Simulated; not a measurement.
# Fe on the B site in BN: how the atoms around it move

Fe on the B site in BN, a crystal with space group F4̄3m: neutral, in a supercell of 64 atoms whose total spin moment was set to 3 μB. The atoms were relaxed with PBE.

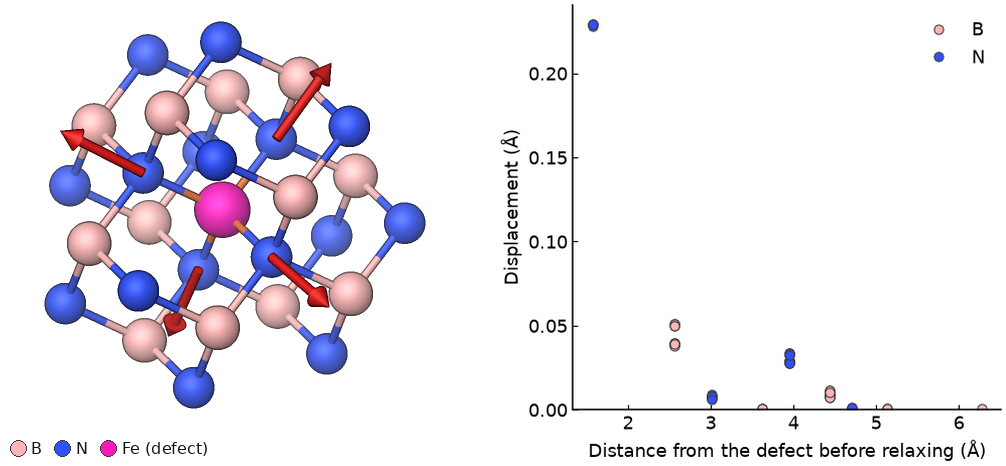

Left: the surroundings of the defect before relaxing, with arrows 7 times as long as the displacements. Right: how far each other atom moves.

The nearest neighbours of the Fe atom are four N. Their distance from it grows from 1.57 to 1.80 Å on average. The largest displacement of another atom is 0.23 Å; beyond 3.6 Å, half the shortest distance between a defect and its periodic image, no atom moves by more than 0.04 Å.

Cost of the run (relaxation of atoms, PBE, spin-polarised, FeB31N32, 64 atoms, k-mesh 1×1×1, cutoff 420 eV): 73 s of wall time on 4 threads of Arm Neoverse N1, shared host.
